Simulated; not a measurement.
# Calculations on C$_{3}$H$_{9}$NS

### Relaxation

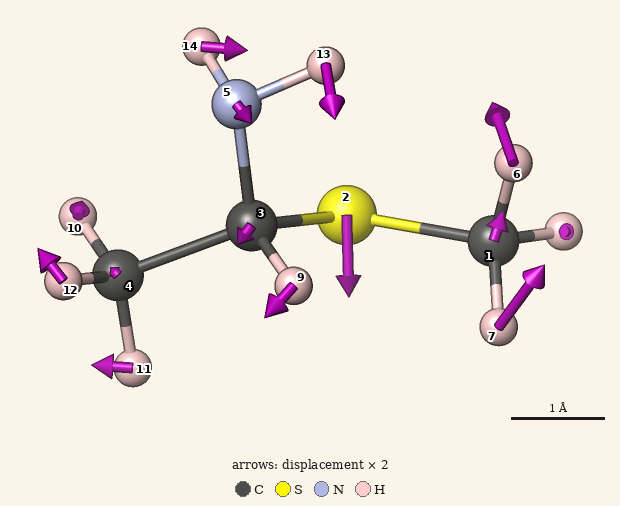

A relaxation of C₃H₉NS. The starting structure is drawn; purple arrows show the displacements, 2 times their true length. The two geometries are superimposed by the best rigid fit.

The picture is a ball-and-stick view, seen at a tilt.

The run was meant to prepare an end point of a later path (torsion) calculation, from a guessed geometry; whether the relaxed structure still is that end point isn't judged here.

Computed with RKS revPBE/cc-pVDZ.

The input:
```yaml
crystal:
  periodic: [false, false, false]
  atoms:
    - { symbol: C, position_ang: [-1.4034, -0.6769, 1.5989] }
    - { symbol: S, position_ang: [0.2706, -0.1819, 1.2869] }
    - { symbol: C, position_ang: [0.1817, 0.0225, -0.5289] }
    - { symbol: C, position_ang: [1.6543, -0.2902, -1.1152] }
    - { symbol: "N", position_ang: [-0.1397, 1.3908, -0.827] }
    - { symbol: H, position_ang: [-2.123, 0.1826, 1.2598] }
    - { symbol: H, position_ang: [-1.6724, -1.5569, 1.0673] }
    - { symbol: H, position_ang: [-1.5607, -0.7739, 2.652] }
    - { symbol: H, position_ang: [-0.5237, -0.6423, -0.9028] }
    - { symbol: H, position_ang: [2.3726, 0.352, -0.6959] }
    - { symbol: H, position_ang: [1.8542, -1.3397, -0.8884] }
    - { symbol: H, position_ang: [1.5819, -0.1683, -2.1838] }
    - { symbol: H, position_ang: [-1.0483, 1.6448, -0.3238] }
    - { symbol: H, position_ang: [0.5429, 2.0082, -0.3704] }
basis:
  gaussian: { orbitals: cc-pVDZ }
hamiltonian:
  xc: revpbe
relax:
  f_tol: 0.015
  max_steps: 40
```

Command:
```bash
dft run input.yaml --threads 2 --pin off --max-ram 3072MiB --backend cpu --events-out ev --progress --plain --runs-dir out
```

Question: Describe the change and its energy.

Answer: After 8 accepted moves (9 points after the start) the energy has fallen by 64.4 kJ/mol. The largest force component goes from 3.9 to 0.011 eV/Å. The line search rejected the trial step at point 3 of the run, counted from 0. The largest moves after the best rigid fit, 0.50 Å, are those of H6 and H7. Largest moves by element: H 0.50 Å, S 0.45 Å, C 0.17 Å, N 0.14 Å. Some distances before and after: C3–C4 1.616 → 1.535 Å, S2–C3 1.829 → 1.906 Å, C3–H9 1.039 → 1.111 Å, C1–H6 1.171 → 1.110 Å. Among the angles between lasting bonds that change: S2–C3–N5 108.9° → 116.7°, C3–C4–H11 106.1° → 111.2°, N5–C3–H9 112.5° → 107.8°. Among other motions, groups turn about S2–C3 by about 25°. The run took 29 s on 2 threads of Arm Neoverse V2, on a shared host, peak memory 0.17 GiB.

### Relaxation

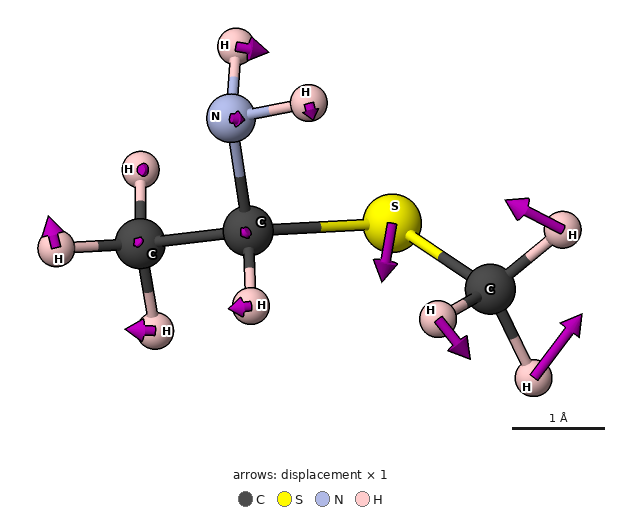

A relaxation of C$_{3}$H$_{9}$NS. The starting structure is drawn; purple arrows show the displacements, at their true length. The two geometries are superimposed by the best rigid fit.

The picture is a ball-and-stick view, seen at a tilt.

The run was meant to prepare an end point of a later path (torsion) calculation, from a guessed geometry; whether the relaxed structure still is that end point isn't judged here.

All numbers below come from RKS revPBE/cc-pVDZ.

The input:
```yaml
crystal:
  periodic: [false, false, false]
  atoms:
    - { symbol: C, position_ang: [-1.4034, -0.6769, 1.5989] }
    - { symbol: S, position_ang: [0.2706, -0.1819, 1.2869] }
    - { symbol: C, position_ang: [0.91194, -0.22294, 2.99974] }
    - { symbol: C, position_ang: [2.09385, 0.87469, 3.09129] }
    - { symbol: "N", position_ang: [1.48066, -1.51811, 3.25174] }
    - { symbol: H, position_ang: [-2.123, 0.1826, 1.2598] }
    - { symbol: H, position_ang: [-1.6724, -1.5569, 1.0673] }
    - { symbol: H, position_ang: [-1.5607, -0.7739, 2.652] }
    - { symbol: H, position_ang: [0.13399, 0.00323, 3.6501] }
    - { symbol: H, position_ang: [2.8549, 0.66994, 2.39627] }
    - { symbol: H, position_ang: [1.62179, 1.84371, 2.91521] }
    - { symbol: H, position_ang: [2.45642, 0.83859, 4.10581] }
    - { symbol: H, position_ang: [0.73661, -2.2608, 3.05656] }
    - { symbol: H, position_ang: [2.18833, -1.72441, 2.53602] }
basis:
  gaussian: { orbitals: cc-pVDZ }
hamiltonian:
  xc: revpbe
relax:
  f_tol: 0.015
  max_steps: 40
output:
  orbitals: {}
```

Run as
```bash
dft run input.yaml --threads 2 --pin off --max-ram 3072MiB --backend cpu --events-out ev --progress --plain --runs-dir out
```

Q: What did the optimiser do to the structure, and how much energy did it gain?

A: The atom that moves furthest after the best rigid fit is H6 (0.90 Å). By element the largest moves are H 0.90 Å, S 0.68 Å, N 0.18 Å, C 0.12 Å. Near-neighbour distances that change, for instance: C3–C4 1.616 → 1.535 Å, S2–C3 1.829 → 1.906 Å, C3–H9 1.039 → 1.111 Å, C1–H6 1.171 → 1.107 Å. Among the angles between lasting bonds that change: S2–C3–N5 108.9° → 116.7°, C3–C4–H11 106.1° → 111.2°, N5–C3–H9 112.5° → 107.7°. Among other motions, groups turn about C1–S2 by about 60°, S2–C3 by about 30°. After 12 accepted moves (13 points after the start) the energy has fallen by 0.757 eV. Largest force component: 4 eV/Å at the start, 0.0092 eV/Å at the end. The line search rejected the trial step at point 10 of the run, counted from 0. Cost: 39 s on 2 threads of Arm Neoverse V2 (shared host), peak memory 0.17 GiB.

### Path

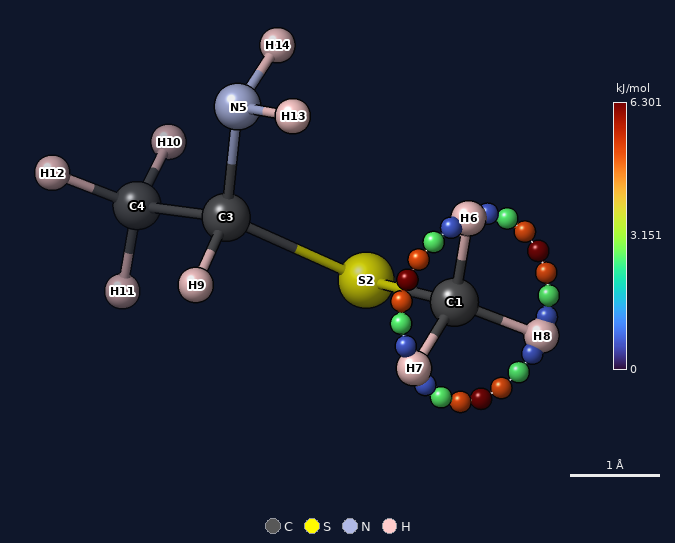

NEB run on C3H9NS. Images are numbered from 0 (start) to 8 (end). The start is drawn whole; smaller spheres mark the moving atoms (H) in the later images, joined by lines and coloured by the energy of the image relative to the start. Style: ball-and-stick. Shown at a tilt.

These are results of an electronic-structure code, RKS revPBE/cc-pVDZ, not measurements.

The input:
```yaml
crystal:
  periodic: [false, false, false]
  atoms:
    - { symbol: C, position_ang: [-1.455859, -0.53178, 1.663233] }
    - { symbol: S, position_ang: [0.32449, -0.629663, 1.243783] }
    - { symbol: C, position_ang: [0.267047, -0.069803, -0.577736] }
    - { symbol: C, position_ang: [1.690894, -0.236698, -1.125582] }
    - { symbol: "N", position_ang: [-0.223797, 1.274043, -0.831374] }
    - { symbol: H, position_ang: [-1.852095, 0.496018, 1.524976] }
    - { symbol: H, position_ang: [-2.057554, -1.249286, 1.067262] }
    - { symbol: H, position_ang: [-1.547103, -0.795994, 2.734578] }
    - { symbol: H, position_ang: [-0.420059, -0.782412, -1.082267] }
    - { symbol: H, position_ang: [2.401481, 0.428925, -0.59185] }
    - { symbol: H, position_ang: [2.044794, -1.279454, -1.009849] }
    - { symbol: H, position_ang: [1.706056, 0.035535, -2.1996] }
    - { symbol: H, position_ang: [-1.202397, 1.364184, -0.52599] }
    - { symbol: H, position_ang: [0.311102, 1.947186, -0.260884] }
basis:
  gaussian: { orbitals: cc-pVDZ }
hamiltonian:
  xc: revpbe
neb:
  order_check: false
  images: 7
  f_tol: 0.05
  max_iterations: 60
  initial_path: idpp
  final_atoms:
    - { symbol: C, position_ang: [-1.42466198, -0.42795965, 1.71785637] }
    - { symbol: S, position_ang: [0.36164248, -0.44693165, 1.30990474] }
    - { symbol: C, position_ang: [0.27837377, -0.12760795, -0.56710069] }
    - { symbol: C, position_ang: [1.71929339, -0.23351587, -1.08454168] }
    - { symbol: "N", position_ang: [-0.32524521, 1.12487974, -0.98978864] }
    - { symbol: H, position_ang: [-1.50193384, -0.5703543, 2.8131272] }
    - { symbol: H, position_ang: [-1.89314714, 0.54501451, 1.46045615] }
    - { symbol: H, position_ang: [-1.97043496, -1.25224108, 1.21322797] }
    - { symbol: H, position_ang: [-0.33618118, -0.95600298, -0.98014699] }
    - { symbol: H, position_ang: [2.36081601, 0.55205934, -0.63254853] }
    - { symbol: H, position_ang: [2.16126942, -1.21921442, -0.84138647] }
    - { symbol: H, position_ang: [1.72644473, -0.09304622, -2.18374116] }
    - { symbol: H, position_ang: [-1.31129687, 1.16608256, -0.69720153] }
    - { symbol: H, position_ang: [0.14206137, 1.90963896, -0.50941673] }
```

Command:
```bash
dft run input.yaml --threads 2 --pin off --max-ram 3072MiB --backend cpu --events-out ev --progress --plain --runs-dir out
```

Q: What moves, how far, and at what cost in energy?

A: The motion is a rotation about the C1–S2 bond by about 120°. No bond forms or breaks between the ends. Bond angles that change up to the highest image, for instance: S2–C1–H8 106.8° → 110.0°. The two ends have the same energy, and the highest point, image 4, lies 6.3 kJ/mol above the start. The band converged in 5 iterations. The largest component of the band force went from 0.98 to 0.044 eV/Å. The climbing image converged on the top of the path. Its vibrational analysis gives one imaginary mode (170i cm⁻¹), as a transition state must have.
